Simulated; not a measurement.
**C2H7ClZn: geometry relaxation (part 2 of 2)**

C2H7ClZn; RKS PBE0-D4/def2-TZVP. The geometry is a transition state displaced along its imaginary mode. The reaction was set up to form Zn1–Cl5 and C2–H4 and to break Zn1–C2 and H4–Cl5 (atoms counted from 1 in the order of the input); sticks are drawn by distance alone.

Geometry of the input (Å):
```
Zn -0.0354  -0.2049  -0.1171
C  1.3896  0.9992  0.4829
C  -1.0244  -1.6898  -0.9152
H  -0.3898  1.5782  0.9550
Cl -1.5932  1.7356  1.1364
H  1.9108  1.2597  -0.4405
H  1.3184  1.9509  1.0472
H  2.0276  0.3577  1.0948
H  -1.7221  -1.3612  -1.6885
H  -0.2967  -2.3613  -1.3812
H  -1.5846  -2.2640  -0.1739
```

```
mean field -63118.28312527 eV, -2319.5541217448 hartree, gradient 1.7e-5 eV, S^2 0.000000; 1 other end points of the search recorded, 0 dependent functions left out
the calculation of the forces begins
reference -63118.28315990 eV, -2319.5541230175 hartree; 33, 33 occupied and 156, 156 virtual orbitals, 1477 factors
Total energy: -63118.43750821 eV, -2319.5597952133 hartree
Atom 0 at     0.230433    -0.358888    -0.316724 Å, force    -0.000381    -0.000279    -0.000025 eV/Å
Atom 1 at     1.524390     0.949024     0.336225 Å, force    -0.000696    -0.000250    -0.000074 eV/Å
Atom 2 at    -0.994945    -1.695828    -1.007222 Å, force    -0.000950    -0.001023    -0.000995 eV/Å
Atom 3 at    -0.595389     1.883994     1.519892 Å, force    -0.002070    -0.000705    -0.000072 eV/Å
Atom 4 at    -1.808714     1.468716     1.499602 Å, force     0.001958     0.000746     0.000066 eV/Å
Atom 5 at     2.525978     0.743839    -0.050999 Å, force     0.000417     0.000200     0.000277 eV/Å
Atom 6 at     1.263891     1.965176     0.021982 Å, force     0.000261     0.000351    -0.000206 eV/Å
Atom 7 at     1.596478     0.934040     1.428820 Å, force     0.000369    -0.000145     0.000035 eV/Å
Atom 8 at    -1.778848    -1.227242    -1.608234 Å, force     0.001134    -0.000702     0.000960 eV/Å
Atom 9 at    -0.482486    -2.429336    -1.634839 Å, force    -0.000790     0.001164     0.000948 eV/Å
Atom 10 at    -1.480688    -2.233393    -0.188502 Å, force     0.000747     0.000643    -0.000913 eV/Å
Dipole moment:     0.187868     0.086479     0.019320 e Å
```

**Trajectory as extended XYZ (Å, eV, eV/Å), 10 of the 37 frames kept, from step=1 to step=37**
```
11
Properties=species:S:1:pos:R:3:forces:R:3 step=1 energy=-63118.07233
Zn   -0.0354   -0.2049   -0.1171   -0.1780  -0.5448  -0.3061
C     1.3896    0.9992    0.4829    0.3482   0.3826   0.2068
C    -1.0244   -1.6898   -0.9152    0.1638   0.0935   0.0437
H    -0.3898    1.5782    0.9550    2.8198  -0.0878  -0.2598
Cl   -1.5932    1.7356    1.1364   -3.4487   0.5748   0.5924
H     1.9108    1.2597   -0.4405    0.2701  -0.0506  -0.0102
H     1.3184    1.9509    1.0472   -0.1945  -0.4256  -0.2339
H     2.0276    0.3577    1.0948    0.2582  -0.0096  -0.0750
H    -1.7221   -1.3612   -1.6885    0.0131   0.0568   0.0258
H    -0.2967   -2.3613   -1.3812   -0.0646  -0.0384  -0.0177
H    -1.5846   -2.2640   -0.1739    0.0124   0.0491   0.0341
11
Properties=species:S:1:pos:R:3:forces:R:3 step=5 energy=-63118.38509
Zn    0.2272   -0.3342   -0.2198   -0.0491  -0.0655  -0.0083
C     1.5767    0.9335    0.4284    0.0504   0.0137   0.0051
C    -1.0063   -1.6726   -0.9079    0.0901  -0.0898  -0.0701
H    -0.6987    1.7550    1.0160   -0.6661  -0.0421   0.1149
Cl   -1.9949    1.6385    1.1772    0.6749   0.0683  -0.0943
H     2.1780    1.2837   -0.4192   -0.0963   0.0366   0.0562
H     1.2289    1.8256    0.9697    0.0852  -0.1279  -0.0970
H     2.2630    0.4048    1.1011   -0.0972   0.0459   0.0022
H    -1.7138   -1.2284   -1.6140    0.0278   0.0181   0.0276
H    -0.4735   -2.4766   -1.4308   -0.0509   0.0973   0.0585
H    -1.5865   -2.1292   -0.1008    0.0312   0.0454   0.0054
11
Properties=species:S:1:pos:R:3:forces:R:3 step=9 energy=-63118.40111
Zn    0.2415   -0.3495   -0.2342    0.0016  -0.0101  -0.0084
C     1.5863    0.9135    0.4065   -0.0292  -0.0166  -0.0027
C    -0.9898   -1.6797   -0.9186   -0.0173   0.0087   0.0081
H    -0.7511    1.8141    1.1565    0.1216   0.0308   0.0095
Cl   -2.0216    1.6534    1.1665   -0.1158  -0.0230  -0.0017
H     2.2060    1.2388   -0.4329    0.0299   0.0071  -0.0223
H     1.2187    1.8234    0.8888   -0.0198   0.0389   0.0135
H     2.2407    0.4189    1.1285    0.0293  -0.0127   0.0202
H    -1.6956   -1.2256   -1.6186   -0.0069   0.0009  -0.0043
H    -0.4675   -2.4851   -1.4393    0.0121  -0.0205  -0.0132
H    -1.5675   -2.1222   -0.1032   -0.0055  -0.0034   0.0013
11
Properties=species:S:1:pos:R:3:forces:R:3 step=13 energy=-63118.40747
Zn    0.2557   -0.3531   -0.2605   -0.0306   0.0295   0.0123
C     1.5976    0.9130    0.3801    0.0990   0.0240   0.0237
C    -0.9904   -1.6777   -0.9358    0.0128  -0.0130  -0.0036
H    -0.7908    1.9100    1.3062   -0.1017  -0.0290  -0.0010
Cl   -2.0188    1.5418    1.2076    0.1063   0.0236   0.0089
H     2.3187    1.1177   -0.4209   -0.0469  -0.0132   0.0847
H     1.2149    1.8875    0.7078    0.0093  -0.0739  -0.0492
H     2.1553    0.4847    1.2217   -0.0418   0.0467  -0.0720
H    -1.6956   -1.2212   -1.6351    0.0005   0.0001  -0.0031
H    -0.4773   -2.4913   -1.4551   -0.0089   0.0050   0.0012
H    -1.5691   -2.1114   -0.1159    0.0021   0.0002  -0.0019
11
Properties=species:S:1:pos:R:3:forces:R:3 step=17 energy=-63118.41608
Zn    0.2437   -0.3416   -0.2941    0.0036   0.0204   0.0130
C     1.5876    0.9243    0.3412    0.2500   0.2058   0.1177
C    -0.9963   -1.6757   -0.9657   -0.0025  -0.0018  -0.0037
H    -0.7848    1.9723    1.5210   -0.2237  -0.1156  -0.0425
Cl   -1.9226    1.4106    1.2911    0.2201   0.1121   0.0569
H     2.4626    0.9235   -0.3336   -0.2644   0.0172   0.2588
H     1.2185    1.9665    0.3835    0.1358  -0.3569  -0.0325
H     1.9465    0.6478    1.3506   -0.1159   0.1229  -0.3608
H    -1.7043   -1.2290   -1.6689    0.0003  -0.0002  -0.0020
H    -0.4777   -2.4883   -1.4805   -0.0042  -0.0025  -0.0038
H    -1.5731   -2.1102   -0.1447    0.0009  -0.0014  -0.0011
11
Properties=species:S:1:pos:R:3:forces:R:3 step=21 energy=-63118.41563 accepted=F
Zn    0.2261   -0.3579   -0.3268   -0.0472  -0.0730  -0.0147
C     1.4973    0.9669    0.3362    0.1103   0.1379   0.1220
C    -0.9956   -1.7003   -1.0206    0.0300   0.0163   0.0046
H    -0.4965    1.7921    1.4777   -0.9149  -0.2122   0.0954
Cl   -1.7730    1.4948    1.6062    0.9090   0.2150  -0.0947
H     2.5138    0.7647   -0.0350   -0.2344   0.0817   0.0930
H     1.2186    1.9786   -0.0046    0.1281  -0.2103   0.1053
H     1.5514    0.9650    1.4401    0.0136   0.0247  -0.3201
H    -1.7225   -1.2466   -1.6996    0.0021   0.0012   0.0015
H    -0.4683   -2.4861   -1.5681   -0.0022   0.0142   0.0091
H    -1.5513   -2.1711   -0.2053    0.0057   0.0046  -0.0013
11
Properties=species:S:1:pos:R:3:forces:R:3 step=25 energy=-63118.43737
Zn    0.2292   -0.3544   -0.3231    0.0001   0.0016   0.0016
C     1.5225    0.9558    0.3268    0.0005   0.0025  -0.0001
C    -0.9963   -1.6928   -1.0105   -0.0006  -0.0009  -0.0002
H    -0.5895    1.8698    1.5495   -0.0127  -0.0050  -0.0010
Cl   -1.7970    1.4373    1.5269    0.0094   0.0059   0.0017
H     2.5217    0.7598   -0.0716   -0.0047   0.0038   0.0049
H     1.2518    1.9728    0.0231    0.0041  -0.0066   0.0008
H     1.6041    0.9327    1.4188    0.0036  -0.0006  -0.0068
H    -1.7303   -1.2375   -1.6806   -0.0002  -0.0001   0.0003
H    -0.4725   -2.4744   -1.5665    0.0000  -0.0002  -0.0006
H    -1.5435   -2.1692   -0.1928    0.0004  -0.0004  -0.0006
11
Properties=species:S:1:pos:R:3:forces:R:3 step=29 energy=-63118.43742
Zn    0.2288   -0.3562   -0.3211   -0.0002  -0.0012  -0.0011
C     1.5213    0.9542    0.3296    0.0000  -0.0003   0.0011
C    -0.9952   -1.6948   -1.0108   -0.0009  -0.0015  -0.0011
H    -0.5874    1.8667    1.5360    0.0009   0.0006   0.0001
Cl   -1.8029    1.4575    1.5307    0.0000  -0.0007  -0.0008
H     2.5204    0.7569   -0.0678    0.0006  -0.0009  -0.0014
H     1.2530    1.9711    0.0245   -0.0004   0.0017  -0.0001
H     1.6038    0.9323    1.4213   -0.0009   0.0001   0.0014
H    -1.7403   -1.2363   -1.6665    0.0014  -0.0012   0.0021
H    -0.4720   -2.4653   -1.5829   -0.0016   0.0025   0.0018
H    -1.5294   -2.1860   -0.1931    0.0012   0.0007  -0.0020
11
Properties=species:S:1:pos:R:3:forces:R:3 step=33 energy=-63118.43745
Zn    0.2293   -0.3575   -0.3187    0.0011   0.0013   0.0007
C     1.5226    0.9514    0.3340    0.0003   0.0008  -0.0008
C    -0.9951   -1.6955   -1.0087   -0.0088  -0.0085  -0.0042
H    -0.5906    1.8759    1.5247   -0.0051  -0.0015   0.0000
Cl   -1.8058    1.4655    1.5121    0.0050   0.0016  -0.0001
H     2.5230    0.7497   -0.0582   -0.0017   0.0004   0.0015
H     1.2590    1.9683    0.0245    0.0004  -0.0026   0.0009
H     1.5994    0.9324    1.4263    0.0003   0.0003  -0.0021
H    -1.7640   -1.2310   -1.6323    0.0090  -0.0058   0.0075
H    -0.4774   -2.4443   -1.6142   -0.0065   0.0083   0.0066
H    -1.5004   -2.2147   -0.1895    0.0059   0.0057  -0.0101
11
Properties=species:S:1:pos:R:3:forces:R:3 step=37 energy=-63118.43747
Zn    0.2304   -0.3589   -0.3167   -0.0004  -0.0003   0.0000
C     1.5244    0.9490    0.3362   -0.0007  -0.0003  -0.0001
C    -0.9949   -1.6958   -1.0072   -0.0009  -0.0010  -0.0010
H    -0.5954    1.8840    1.5199   -0.0021  -0.0007  -0.0001
Cl   -1.8087    1.4687    1.4996    0.0020   0.0007   0.0001
H     2.5260    0.7438   -0.0510    0.0004   0.0002   0.0003
H     1.2639    1.9652    0.0220    0.0003   0.0004  -0.0002
H     1.5965    0.9340    1.4288    0.0004  -0.0001   0.0000
H    -1.7788   -1.2272   -1.6082    0.0011  -0.0007   0.0010
H    -0.4825   -2.4293   -1.6348   -0.0008   0.0012   0.0009
H    -1.4807   -2.2334   -0.1885    0.0007   0.0006  -0.0009
```

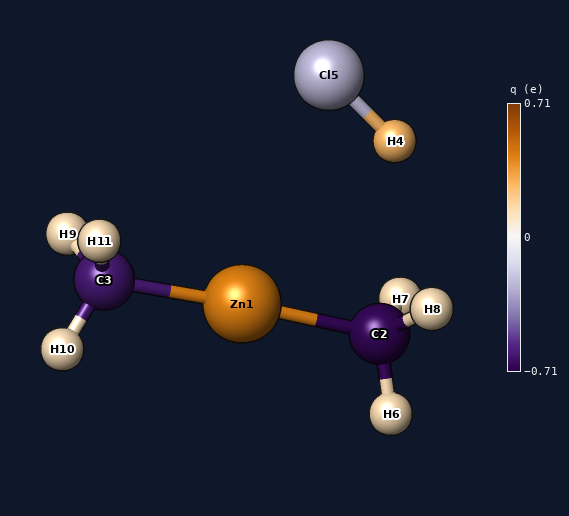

Figure 1. Mulliken charges, as the colour of each atom (ball-and-stick view, seen at a tilt; atoms are numbered from 1 in the order of the input). By element: Zn +0.43, C −0.68 to −0.61, H +0.13 to +0.27 and Cl −0.23 e.

**Key numbers**

- outcome: converged
- total energy: −63118.4375 eV
- mean-field energy: −63118.2832 eV
- dispersion energy: −0.1543 eV
- SCF solution under orbital rotations: stable
- largest force (length of the vector) at the end: 0.002 eV/Å
- dipole moment: 1.00 D
- hardware: 8 threads of Arm Neoverse V1, 23 GiB of memory available, shared host
- wall time: 76 s (CPU time 8.9 min)
- peak memory: 0.58 GiB
